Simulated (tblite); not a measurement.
BSi₃H₇O₃: geometry relaxation

BSi₃H₇O₃, SMILES B[SiH]1O[SiH2]O[SiH2]O1, computed with GFN2-xTB geometry optimisation, gas phase (tblite 0.8.0).

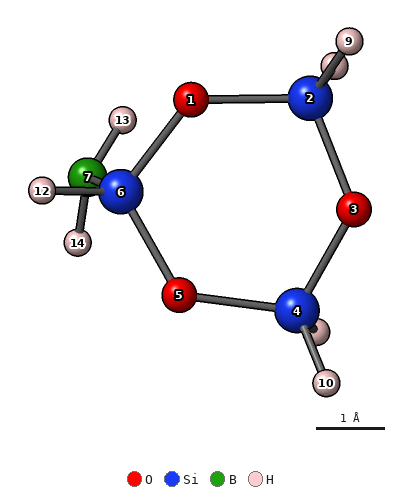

Figure 1. The structure as given in the input (ball-and-stick view, seen at a tilt; atoms are numbered from 1 in the order of the input). Bond lengths as drawn: B–H 1.14 Å, B–Si 1.96 Å, H–Si 1.40 to 1.44 Å and O–Si 1.76 to 1.78 Å.

## Input file
```
{"job": {"kind": "relax", "xc": "GFN2-xTB", "basis": "xTB"}, "charge": 0, "multiplicity": 1}
O      0.355641    -0.586023     1.473706
Si    -1.392347    -0.636249     1.750989
O     -2.137811     0.858143     1.141833
Si    -1.580934     1.750982    -0.296493
O      0.165849     1.587166    -0.443817
Si     1.115994     0.189443     0.066635
B      1.202149    -1.097664    -1.409955
H     -1.970167    -1.747112     1.104798
H     -1.647392    -0.709662     3.162109
H     -1.940608     3.098372    -0.190125
H     -2.187996     1.230744    -1.486438
H      2.415632     0.577220     0.416365
H      0.663582    -2.084612    -1.245964
H      1.117508    -0.657499    -2.458865
```

The first line tells a small driver script what to run in tblite; the rest is the geometry in Å.

Machine: 1 CPU thread, shared host.

Launched with:
```bash
OMP_NUM_THREADS=1 python <driver script> task.json out
```

## Log
```
step      E/eV     max force
  0    -610.23623    3.797
  1    -611.00973    2.362
  2    -611.63324    1.399
  3    -611.77287    1.107
  4    -611.98493    0.673
  5    -612.02329    0.557
  6    -612.10758    0.798
  7    -612.16041    0.871
  8    -612.20297    0.606
  9    -612.22323    0.562
 10    -612.24170    0.400
 11    -612.25648    0.433
 12    -612.26912    0.383
 13    -612.27451    0.204
 14    -612.27763    0.170
 15    -612.28126    0.204
 16    -612.28557    0.185
 17    -612.28955    0.179
 18    -612.29286    0.165
 19    -612.29602    0.167
 20    -612.29962    0.134
 21    -612.30329    0.141
 22    -612.30653    0.135
 23    -612.30981    0.133
 24    -612.31377    0.159
 25    -612.31794    0.169
 26    -612.32132    0.149
 27    -612.32404    0.124
 28    -612.32697    0.174
 29    -612.33006    0.168
 30    -612.33252    0.109
 31    -612.33421    0.099
 32    -612.33569    0.134
 33    -612.33761    0.158
 34    -612.34027    0.152
 35    -612.34278    0.117
 36    -612.34438    0.094
 37    -612.34581    0.095
 38    -612.34741    0.115
 39    -612.34937    0.141
 40    -612.35160    0.118
 41    -612.35356    0.102
 42    -612.35508    0.094
 43    -612.35639    0.085
 44    -612.35788    0.112
 45    -612.35966    0.108
 46    -612.36128    0.085
 47    -612.36252    0.078
 48    -612.36338    0.048
 49    -612.36384    0.062
 50    -612.36418    0.049
 51    -612.36453    0.043
 52    -612.36490    0.051
 53    -612.36532    0.049
 54    -612.36570    0.042
 55    -612.36600    0.043
 56    -612.36629    0.044
 57    -612.36673    0.072
 58    -612.36750    0.098
 59    -612.36886    0.105
 60    -612.37099    0.103
 61    -612.37327    0.078
 62    -612.37469    0.155
 63    -612.37535    0.103
 64    -612.37682    0.087
 65    -612.37834    0.072
 66    -612.37982    0.055
 67    -612.38130    0.067
 68    -612.38279    0.145
 69    -612.38372    0.135
 70    -612.38477    0.072
 71    -612.38520    0.054
 72    -612.38566    0.066
 73    -612.38619    0.084
 74    -612.38696    0.143
 75    -612.38774    0.096
 76    -612.38869    0.064
 77    -612.38923    0.044
 78    -612.38950    0.043
 79    -612.38976    0.043
 80    -612.39002    0.033
 81    -612.39022    0.039
 82    -612.39042    0.040
 83    -612.39061    0.037
 84    -612.39085    0.040
 85    -612.39114    0.048
 86    -612.39147    0.045
 87    -612.39178    0.043
 88    -612.39214    0.041
 89    -612.39240    0.033
 90    -612.39261    0.038
 91    -612.39283    0.034
 92    -612.39307    0.034
 93    -612.39328    0.031
 94    -612.39343    0.029
 95    -612.39355    0.024
 96    -612.39368    0.029
 97    -612.39380    0.031
 98    -612.39395    0.029
 99    -612.39418    0.026
100    -612.39443    0.039
101    -612.39463    0.042
102    -612.39482    0.033
103    -612.39498    0.032
104    -612.39516    0.040
105    -612.39537    0.043
106    -612.39562    0.049
107    -612.39592    0.043
108    -612.39632    0.050
109    -612.39682    0.064
110    -612.39734    0.073
111    -612.39781    0.071
112    -612.39825    0.071
113    -612.39873    0.071
114    -612.39938    0.059
115    -612.40015    0.064
116    -612.40069    0.056
117    -612.40129    0.068
118    -612.40161    0.089
119    -612.40215    0.079
120    -612.40253    0.055
121    -612.40305    0.044
122    -612.40327    0.045
123    -612.40354    0.035
124    -612.40375    0.029
125    -612.40395    0.030
126    -612.40405    0.060
127    -612.40412    0.033
128    -612.40426    0.033
129    -612.40436    0.031
130    -612.40447    0.036
131    -612.40458    0.030
132    -612.40471    0.024
133    -612.40485    0.030
134    -612.40492    0.036
135    -612.40500    0.022
136    -612.40504    0.020
137    -612.40510    0.019
138    -612.40512    0.013
139    -612.40514    0.008
```

## Trajectory as extended XYZ (Å, eV, eV/Å), 16 of the 29 frames kept, from step=0 to step=139
```
14
Properties=species:S:1:pos:R:3:forces:R:3 step=0 energy=-610.23623
O     0.3556   -0.5860    1.4737   -2.0090   1.2390  -1.4520
Si   -1.3923   -0.6362    1.7510    1.9290   2.9560  -0.9340
O    -2.1378    0.8581    1.1418    2.2190  -0.9300  -1.5300
Si   -1.5809    1.7510   -0.2965    2.0410  -2.4630   2.0470
O     0.1658    1.5872   -0.4438   -1.5380  -1.6600   1.1590
Si    1.1160    0.1894    0.0666   -2.6280  -0.2400   0.3290
B     1.2021   -1.0977   -1.4100   -1.3620   0.9950   0.5930
H    -1.9702   -1.7471    1.1048   -0.3280  -0.7600  -0.7940
H    -1.6474   -0.7097    3.1621    0.1540   0.3230   0.3550
H    -1.9406    3.0984   -0.1901   -0.0590   1.2370   0.5310
H    -2.1880    1.2307   -1.4864   -0.1210  -0.5510  -0.3690
H     2.4156    0.5772    0.4164    1.0790   0.9250   0.9340
H     0.6636   -2.0846   -1.2460    0.0990  -1.1550   0.0190
H     1.1175   -0.6575   -2.4589    0.5260   0.0820  -0.8880
14
Properties=species:S:1:pos:R:3:forces:R:3 step=10 energy=-612.24170
O     0.2620   -0.4803    1.3896   -0.3160  -0.0550  -0.0070
Si   -1.3386   -0.5393    1.6757   -0.0040  -0.1590  -0.1320
O    -2.0464    0.7749    1.0203    0.1500  -0.0360  -0.1420
Si   -1.5075    1.6539   -0.2452   -0.0440   0.0520   0.0430
O     0.1066    1.4993   -0.3456   -0.3100   0.0240  -0.0350
Si    0.9877    0.1677    0.0610    0.2540   0.0150  -0.0180
B     0.9170   -1.0680   -1.4549    0.3860  -0.0480   0.0950
H    -1.9211   -1.7055    0.9898    0.1240   0.1480   0.0850
H    -1.5205   -0.4940    3.1079    0.0430   0.1320   0.0780
H    -1.7913    3.0505    0.0306    0.0730  -0.0690   0.0860
H    -2.1344    1.0890   -1.4458    0.0920   0.0330   0.0740
H     2.2237    0.7390    0.6270   -0.2120  -0.0320  -0.0270
H     0.7293   -2.2128   -1.2995   -0.1120   0.0460  -0.0910
H     1.2124   -0.7011   -2.5261   -0.1240  -0.0520  -0.0090
14
Properties=species:S:1:pos:R:3:forces:R:3 step=20 energy=-612.29962
O     0.2289   -0.5273    1.3278   -0.0610  -0.0350   0.1080
Si   -1.3540   -0.5468    1.6763    0.0210  -0.0240  -0.1030
O    -2.0742    0.7448    0.9924    0.1000  -0.0110  -0.0870
Si   -1.5216    1.6557   -0.2400    0.0140  -0.0310   0.0330
O     0.0769    1.4376   -0.3978   -0.0920   0.0930  -0.0170
Si    1.0153    0.1626    0.0579    0.0840  -0.0410  -0.0560
B     1.0044   -1.0864   -1.4571   -0.0230  -0.0090  -0.0390
H    -1.9129   -1.7280    1.0159   -0.0240   0.0370   0.1260
H    -1.4831   -0.3803    3.1111    0.0160   0.0130  -0.0240
H    -1.7454    3.0447    0.1311    0.0470  -0.1180  -0.0040
H    -2.1269    1.1182   -1.4571   -0.0550   0.0950   0.0110
H     2.1661    0.8105    0.7018   -0.1080  -0.0370  -0.0260
H     0.7031   -2.2133   -1.3247    0.0510   0.0980  -0.0120
H     1.2025   -0.7187   -2.5528    0.0300  -0.0300   0.0890
14
Properties=species:S:1:pos:R:3:forces:R:3 step=30 energy=-612.33252
O     0.2212   -0.5890    1.2897   -0.0660  -0.0100   0.0410
Si   -1.3485   -0.5700    1.6839   -0.0440   0.0620  -0.0390
O    -2.0707    0.6591    0.8996   -0.0520  -0.0050  -0.0590
Si   -1.5262    1.6519   -0.2671   -0.0290   0.0070   0.0850
O     0.0569    1.3864   -0.4768   -0.0890   0.0370  -0.0100
Si    1.0110    0.1495    0.0474    0.0530  -0.0340  -0.0610
B     1.0545   -1.0851   -1.4720   -0.0220  -0.0230  -0.0330
H    -1.9782   -1.7881    1.1826    0.0470   0.0150   0.0330
H    -1.4350   -0.2686    3.1012    0.0230   0.0030   0.0090
H    -1.6692    3.0099    0.2358    0.0130  -0.0500  -0.0220
H    -2.2201    1.2784   -1.4984    0.0480   0.0250   0.0640
H     2.0811    0.8545    0.7556    0.0260  -0.0200  -0.0270
H     0.7229   -2.2011   -1.3357    0.0530   0.0420  -0.0680
H     1.2797   -0.7146   -2.5608    0.0400  -0.0490   0.0890
14
Properties=species:S:1:pos:R:3:forces:R:3 step=35 energy=-612.34278
O     0.1979   -0.6083    1.2683    0.0120   0.0700  -0.0340
Si   -1.3626   -0.5626    1.6911   -0.0020  -0.0250   0.0010
O    -2.1095    0.5951    0.8267   -0.0630   0.0220   0.0960
Si   -1.5408    1.6574   -0.2607    0.0130  -0.0470  -0.0130
O     0.0285    1.3626   -0.5143    0.0640  -0.0500   0.0570
Si    0.9956    0.1419    0.0338   -0.0510  -0.0140   0.0310
B     1.0765   -1.0917   -1.4811    0.0530   0.0020   0.0150
H    -1.9908   -1.8128    1.2820    0.0120   0.0090   0.0100
H    -1.3944   -0.2019    3.0999   -0.0260   0.0420  -0.0410
H    -1.6198    2.9936    0.2959   -0.0350   0.0540   0.0650
H    -2.2518    1.3687   -1.4960   -0.0300   0.0030  -0.0500
H     2.0437    0.8622    0.7661    0.0000  -0.0380  -0.0710
H     0.7527   -2.2079   -1.3757   -0.0110  -0.0610   0.0030
H     1.3539   -0.7231   -2.5512    0.0640   0.0350  -0.0700
14
Properties=species:S:1:pos:R:3:forces:R:3 step=45 energy=-612.35966
O     0.1634   -0.6061    1.2573   -0.0220  -0.0210  -0.0340
Si   -1.3923   -0.5444    1.7044    0.0490  -0.0300   0.0020
O    -2.1698    0.5651    0.8016   -0.0020  -0.0430   0.0290
Si   -1.5748    1.6611   -0.2410    0.0330  -0.0400   0.0330
O    -0.0158    1.3335   -0.5186    0.0280   0.0120  -0.0550
Si    0.9555    0.1118    0.0055    0.0210  -0.0350  -0.0190
B     1.1318   -1.1136   -1.5118   -0.0050   0.0000   0.0060
H    -1.9965   -1.8355    1.3916   -0.0040   0.0970  -0.0090
H    -1.3870   -0.0828    3.0825   -0.0440   0.0040   0.0180
H    -1.6051    2.9603    0.4018   -0.0450   0.0900   0.0380
H    -2.2904    1.4711   -1.4917   -0.0410  -0.0270  -0.0160
H     2.0348    0.8239    0.7009   -0.0090  -0.0180  -0.0180
H     0.8091   -2.2358   -1.4486    0.0060   0.0050   0.0020
H     1.5159   -0.7353   -2.5490    0.0360   0.0060   0.0230
14
Properties=species:S:1:pos:R:3:forces:R:3 step=55 energy=-612.36600
O     0.1528   -0.6225    1.2341   -0.0180  -0.0080   0.0030
Si   -1.3899   -0.5334    1.7170   -0.0190  -0.0030  -0.0050
O    -2.1780    0.5555    0.8005    0.0120   0.0130   0.0220
Si   -1.5827    1.6664   -0.2244   -0.0190  -0.0050   0.0070
O    -0.0324    1.3234   -0.5411   -0.0080   0.0060  -0.0050
Si    0.9380    0.0973   -0.0220   -0.0020  -0.0060   0.0090
B     1.1629   -1.1278   -1.5297   -0.0030   0.0140  -0.0040
H    -2.0211   -1.8124    1.4314   -0.0110  -0.0060  -0.0080
H    -1.3988   -0.0365    3.0836    0.0350  -0.0140   0.0080
H    -1.6232    2.9544    0.4484    0.0220   0.0230  -0.0070
H    -2.3247    1.4994   -1.4633   -0.0220  -0.0140  -0.0240
H     2.0236    0.8020    0.6705    0.0050   0.0090   0.0010
H     0.8334   -2.2492   -1.4845    0.0120   0.0250  -0.0180
H     1.6192   -0.7434   -2.5357    0.0150  -0.0330   0.0230
14
Properties=species:S:1:pos:R:3:forces:R:3 step=65 energy=-612.37834
O     0.1093   -0.6684    1.1618   -0.0280  -0.0220   0.0310
Si   -1.4023   -0.5267    1.7271   -0.0040  -0.0100   0.0290
O    -2.1741    0.6443    0.9047    0.0140  -0.0200   0.0310
Si   -1.6143    1.6849   -0.2090   -0.0080  -0.0020   0.0660
O    -0.0811    1.3084   -0.5759   -0.0280   0.0180  -0.0350
Si    0.9047    0.0944   -0.0604    0.0000  -0.0620  -0.0230
B     1.2347   -1.1361   -1.5455   -0.0300  -0.0090  -0.0090
H    -2.1269   -1.7569    1.4303    0.0610   0.0380  -0.0010
H    -1.3010   -0.0897    3.1119    0.0000  -0.0150  -0.0170
H    -1.6161    3.0018    0.4093    0.0310   0.0040  -0.0370
H    -2.4277    1.4514   -1.3910    0.0100   0.0180  -0.0610
H     1.9795    0.8037    0.6523   -0.0460   0.0040  -0.0010
H     0.8370   -2.2365   -1.5552   -0.0020   0.0320   0.0130
H     1.8572   -0.8013   -2.4755    0.0290   0.0260   0.0130
14
Properties=species:S:1:pos:R:3:forces:R:3 step=75 energy=-612.38774
O     0.0459   -0.7476    1.0714    0.0130   0.0000   0.0230
Si   -1.4045   -0.5168    1.7519   -0.0150   0.0480   0.0330
O    -2.1659    0.7067    0.9962    0.0250   0.0010  -0.0080
Si   -1.6536    1.6951   -0.1870   -0.0260   0.0290   0.0440
O    -0.1743    1.2387   -0.6653    0.0130   0.0240  -0.0190
Si    0.8396    0.0662   -0.1178    0.0250  -0.0060  -0.0110
B     1.3140   -1.1396   -1.5769    0.0350  -0.0640   0.0630
H    -2.1968   -1.7082    1.5000   -0.0090  -0.0380  -0.0220
H    -1.1892   -0.1023    3.1307   -0.0020   0.0050  -0.0230
H    -1.5569    3.0306    0.3847    0.0190  -0.0300  -0.0060
H    -2.5327    1.4906   -1.3268   -0.0250  -0.0180  -0.0150
H     1.8554    0.8158    0.6416   -0.0100   0.0040  -0.0070
H     0.8503   -2.2083   -1.6760   -0.0110   0.0270  -0.0590
H     2.1477   -0.8479   -2.3419   -0.0300   0.0170   0.0060
14
Properties=species:S:1:pos:R:3:forces:R:3 step=85 energy=-612.39114
O     0.0360   -0.7591    1.0666    0.0040  -0.0060   0.0270
Si   -1.4051   -0.5110    1.7611    0.0050   0.0150   0.0050
O    -2.1506    0.7329    1.0259   -0.0120  -0.0090  -0.0130
Si   -1.6577    1.6942   -0.1866   -0.0050   0.0030   0.0110
O    -0.1954    1.2128   -0.6948   -0.0190  -0.0020  -0.0120
Si    0.8241    0.0551   -0.1240   -0.0060  -0.0200  -0.0240
B     1.3311   -1.1510   -1.5711    0.0120  -0.0170   0.0070
H    -2.2044   -1.6963    1.4960   -0.0140  -0.0100   0.0040
H    -1.1689   -0.1022    3.1366   -0.0120  -0.0050   0.0080
H    -1.5248    3.0312    0.3705    0.0050   0.0020  -0.0090
H    -2.5700    1.4809   -1.3000    0.0010  -0.0050   0.0020
H     1.8131    0.8338    0.6370    0.0450   0.0130   0.0100
H     0.8360   -2.1930   -1.7595   -0.0220   0.0380   0.0010
H     2.2158   -0.8552   -2.2730    0.0180   0.0030  -0.0180
14
Properties=species:S:1:pos:R:3:forces:R:3 step=95 energy=-612.39355
O     0.0460   -0.7526    1.0929   -0.0180   0.0080  -0.0110
Si   -1.4047   -0.5081    1.7717    0.0070  -0.0100  -0.0020
O    -2.1470    0.7375    1.0361   -0.0040  -0.0030   0.0050
Si   -1.6595    1.6832   -0.1901    0.0050  -0.0090   0.0000
O    -0.2153    1.1703   -0.7190    0.0030   0.0150  -0.0030
Si    0.8235    0.0453   -0.1175    0.0030   0.0030  -0.0030
B     1.3432   -1.1449   -1.5711   -0.0140  -0.0070   0.0010
H    -2.2109   -1.6887    1.4985    0.0160   0.0020   0.0040
H    -1.1805   -0.1057    3.1505   -0.0060   0.0010   0.0130
H    -1.4878    3.0245    0.3455   -0.0120   0.0010   0.0050
H    -2.5968    1.4707   -1.2819    0.0050   0.0010  -0.0130
H     1.8074    0.8496    0.6254    0.0120   0.0120   0.0170
H     0.7899   -2.1389   -1.8333   -0.0190  -0.0060  -0.0070
H     2.2717   -0.8691   -2.2229    0.0200  -0.0070  -0.0060
14
Properties=species:S:1:pos:R:3:forces:R:3 step=105 energy=-612.39537
O     0.0693   -0.7179    1.1258   -0.0250  -0.0200   0.0030
Si   -1.4000   -0.5073    1.7750    0.0150  -0.0340  -0.0140
O    -2.1479    0.7269    1.0256    0.0160  -0.0070  -0.0120
Si   -1.6510    1.6710   -0.1988    0.0170   0.0170  -0.0080
O    -0.1895    1.1851   -0.7069   -0.0360   0.0090   0.0230
Si    0.8443    0.0573   -0.1010    0.0050  -0.0100  -0.0140
B     1.3171   -1.1383   -1.5703   -0.0070  -0.0180   0.0040
H    -2.1726   -1.7063    1.4829    0.0040   0.0080  -0.0040
H    -1.2226   -0.1174    3.1643    0.0110   0.0200  -0.0050
H    -1.5035    3.0158    0.3357   -0.0180   0.0030   0.0020
H    -2.5663    1.4431   -1.3066    0.0040  -0.0020  -0.0010
H     1.8330    0.8580    0.6378    0.0240   0.0150  -0.0010
H     0.7181   -2.1025   -1.8494   -0.0140   0.0190   0.0110
H     2.2508   -0.8943   -2.2292    0.0060   0.0010   0.0170
14
Properties=species:S:1:pos:R:3:forces:R:3 step=110 energy=-612.39734
O     0.0891   -0.7151    1.1413    0.0130   0.0260  -0.0280
Si   -1.3900   -0.5146    1.7706   -0.0120   0.0360   0.0030
O    -2.1431    0.7042    0.9999    0.0020  -0.0290   0.0030
Si   -1.6438    1.6699   -0.2081   -0.0420  -0.0340   0.0500
O    -0.1669    1.2058   -0.6830    0.0210  -0.0020  -0.0150
Si    0.8598    0.0644   -0.0871    0.0160   0.0280   0.0160
B     1.2952   -1.1348   -1.5651    0.0030   0.0010  -0.0120
H    -2.1353   -1.7297    1.4805   -0.0220  -0.0040  -0.0090
H    -1.2444   -0.1029    3.1590    0.0230   0.0000  -0.0330
H    -1.5398    3.0112    0.3453   -0.0010   0.0000  -0.0160
H    -2.5359    1.4315   -1.3335    0.0100   0.0070   0.0070
H     1.8522    0.8718    0.6411    0.0100  -0.0200   0.0000
H     0.6372   -2.0558   -1.8574    0.0100   0.0090  -0.0090
H     2.2447   -0.9327   -2.2186   -0.0320  -0.0160   0.0450
14
Properties=species:S:1:pos:R:3:forces:R:3 step=120 energy=-612.40253
O     0.1102   -0.6998    1.1362    0.0000  -0.0090  -0.0080
Si   -1.3730   -0.5242    1.7619    0.0090   0.0110  -0.0050
O    -2.1496    0.6741    0.9848   -0.0020   0.0010   0.0080
Si   -1.6514    1.6617   -0.2038   -0.0290  -0.0330  -0.0340
O    -0.1510    1.2509   -0.6542    0.0240   0.0100   0.0040
Si    0.8728    0.0929   -0.0881   -0.0070  -0.0060   0.0190
B     1.2684   -1.1292   -1.5585    0.0250   0.0130  -0.0180
H    -2.1057   -1.7501    1.4793    0.0050   0.0160   0.0040
H    -1.2143   -0.0909    3.1402   -0.0030  -0.0110   0.0230
H    -1.6033    3.0088    0.3383    0.0110   0.0140   0.0240
H    -2.5110    1.3963   -1.3467   -0.0220   0.0050  -0.0200
H     1.8774    0.8806    0.6437    0.0030  -0.0050  -0.0130
H     0.4983   -1.9127   -1.9604    0.0290   0.0160  -0.0020
H     2.3111   -1.0852   -2.0880   -0.0420  -0.0220   0.0190
14
Properties=species:S:1:pos:R:3:forces:R:3 step=130 energy=-612.40447
O     0.1052   -0.7088    1.1165   -0.0090   0.0000   0.0010
Si   -1.3666   -0.5179    1.7646   -0.0080  -0.0180   0.0040
O    -2.1534    0.6729    0.9878    0.0010  -0.0060   0.0090
Si   -1.6658    1.6598   -0.2065    0.0070  -0.0030   0.0100
O    -0.1630    1.2571   -0.6582    0.0080   0.0030  -0.0050
Si    0.8635    0.0977   -0.1007    0.0110  -0.0010   0.0020
B     1.2784   -1.1278   -1.5619    0.0000  -0.0190  -0.0110
H    -2.1077   -1.7421    1.5000    0.0010   0.0010   0.0030
H    -1.1856   -0.0850    3.1411   -0.0050   0.0030   0.0020
H    -1.6109    3.0019    0.3499   -0.0040   0.0120  -0.0060
H    -2.5341    1.3961   -1.3439   -0.0010   0.0050  -0.0040
H     1.8699    0.8807    0.6340   -0.0060   0.0100  -0.0100
H     0.4850   -1.8398   -2.0443    0.0290   0.0210   0.0030
H     2.3641   -1.1715   -1.9936   -0.0250  -0.0090   0.0020
14
Properties=species:S:1:pos:R:3:forces:R:3 step=139 energy=-612.40514
O     0.1033   -0.7129    1.1059    0.0020  -0.0010   0.0040
Si   -1.3628   -0.5199    1.7675    0.0010  -0.0020  -0.0020
O    -2.1510    0.6719    0.9941   -0.0020   0.0010   0.0020
Si   -1.6701    1.6577   -0.2043   -0.0010   0.0040   0.0030
O    -0.1680    1.2600   -0.6618   -0.0020   0.0010   0.0020
Si    0.8612    0.1020   -0.1064    0.0040  -0.0040  -0.0040
B     1.2831   -1.1288   -1.5612    0.0010  -0.0030  -0.0050
H    -2.1072   -1.7438    1.5120    0.0040   0.0010   0.0000
H    -1.1716   -0.0845    3.1421   -0.0030   0.0000  -0.0020
H    -1.6206    3.0025    0.3466    0.0010   0.0060   0.0010
H    -2.5411    1.3912   -1.3388   -0.0060  -0.0010  -0.0040
H     1.8617    0.8953    0.6248    0.0000   0.0000   0.0010
H     0.4740   -1.7640   -2.1163    0.0010  -0.0010   0.0000
H     2.3883   -1.2536   -1.9194    0.0000   0.0000   0.0030
```

## Results in brief

```json
{"quantity": "outcome", "value": "converged"}
{"quantity": "total energy", "value": "−612.4051 eV"}
{"quantity": "wall time", "value": "2.9 s"}
{"quantity": "peak memory", "value": "0.18 GiB"}
```

Hardware: one thread of Arm Neoverse V2. The machine was shared with other jobs.
